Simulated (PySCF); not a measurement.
## Run report: GaNH$_{4}$, energy and gradient calculation

- system: GaNH$_{4}$
- method: CCSD/6-311G, RHF (PySCF 2.14.0)

The geometry comes from this level: GFN2-xTB.

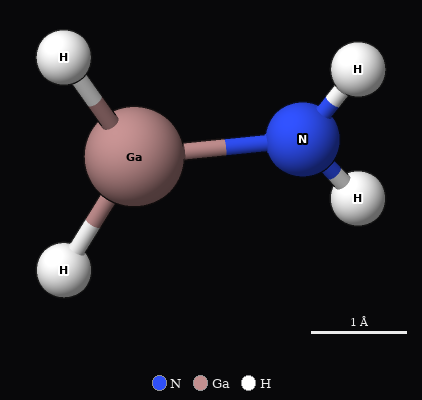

**Figure 1.** The structure as given in the input (ball-and-stick view, seen at a tilt). Sticks mark near contacts. Bond lengths as drawn: Ga–H 1.55 Å, Ga–N 1.80 Å and H–N 1.01 Å.

Input file (job.py):
```python
import pyscf.grad
from pyscf import gto, cc
from pyscf.pbc.tools.pyscf_ase import PySCF, ase_atoms_to_pyscf
from ase.io import read

atoms = read('mol.xyz')

mol = gto.Mole()
mol.atom = ase_atoms_to_pyscf(atoms)
mol.basis = '6-311g'
mol.max_memory = 1860
mol.verbose = 0
mol.cart = True
mol.build()

hf = mol.RHF()
hf.damp = 0.4
hf.diis_start_cycle = 3
atoms.calc = PySCF(method=cc.CCSD(hf, frozen=1))

e_ev = atoms.get_potential_energy()
print('energy %.6f eV' % e_ev)
forces = atoms.get_forces()
print('forces (eV/A)')
print(forces.round(5))
```

File mol.xyz:
```
6

N     -0.010890    -0.953070     0.044760
Ga     0.008780     0.846340    -0.041070
H      0.261590    -1.585910    -0.698360
H     -0.294460    -1.503880     0.847580
H      0.468650     1.533200    -1.349240
H     -0.433670     1.663320     1.196330
```

Machine: 1 thread of Arm Neoverse V1, 24 GiB of memory available, shared host.

Launch command:
```bash
OMP_NUM_THREADS=1 python job.py
```

Log:
```
energy -53892.556590 eV
forces (eV/A)
[[-0.01206 -0.60658  0.05728]
 [ 0.00244 -0.03466 -0.00136]
 [ 0.07218  0.22684 -0.22013]
 [-0.06218  0.25911  0.17129]
 [ 0.11239  0.06135 -0.31554]
 [-0.11277  0.09393  0.30846]]
```

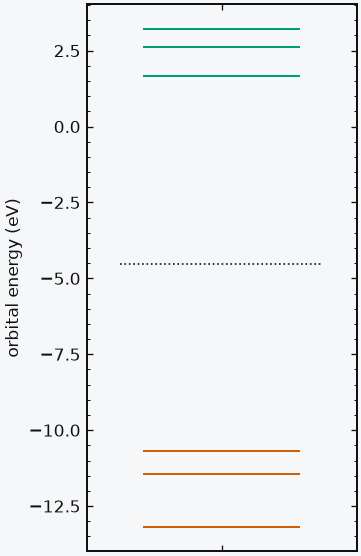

**Figure 2.** Orbital energies near the frontier (SCF reference); the dotted line parts filled from empty levels, and levels within 0.02 eV of each other stand side by side. Highest filled −10.70 eV, lowest empty 1.66 eV, 12.36 eV apart.

Key numbers:

| quantity | value |
| --- | --- |
| outcome | converged |
| total energy | −1980.514941 hartree |
| SCF energy | −1979.974794 hartree |
| correlation energy | −0.540147 hartree |
| basis functions | 66 |
| largest force | 0.609 eV/Å |
| T1 diagnostic | 0.013 |
| HOMO of the SCF reference | −10.70 eV |
| LUMO of the SCF reference | 1.66 eV |
| wall time | 39 s |
| peak memory | 0.63 GiB |

Settings chosen away from the usual ones: tied set to false; damp set to 0.4; frozen set to 1 (from 0).
